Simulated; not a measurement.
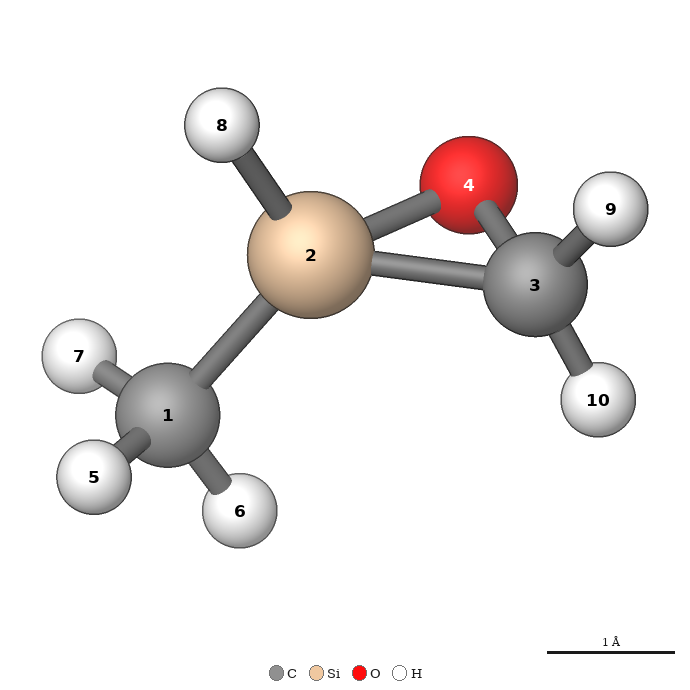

The computed structure is the end point of a PBE0-D4/def2-TZVP optimisation.

What are the angles C1–Si2–C3, C1–Si2–O4, C1–Si2–H8, Si2–C1–H5, Si2–C1–H6, Si2–C1–H7, Si2–C3–O4, Si2–C3–H9, Si2–C3–H10, C3–Si2–O4, O4–Si2–H8, O4–C3–H10?

| angle | degrees |
| --- | --- |
| C1–Si2–C3 | 123.8 |
| C1–Si2–O4 | 117.9 |
| C1–Si2–H8 | 113.3 |
| Si2–C1–H5 | 110.9 |
| Si2–C1–H6 | 110.4 |
| Si2–C1–H7 | 110.4 |
| Si2–C3–O4 | 59.8 |
| Si2–C3–H9 | 122.5 |
| Si2–C3–H10 | 122.0 |
| C3–Si2–O4 | 50.3 |
| O4–Si2–H8 | 115.7 |
| O4–C3–H10 | 112.6 |

Run time: the PBE0-D4/def2-TZVP relaxation behind this (10 atoms in its input) took 23 s of wall time on 2 threads of Arm Neoverse V2. The host was shared, so the time is rough. The program was a development build.
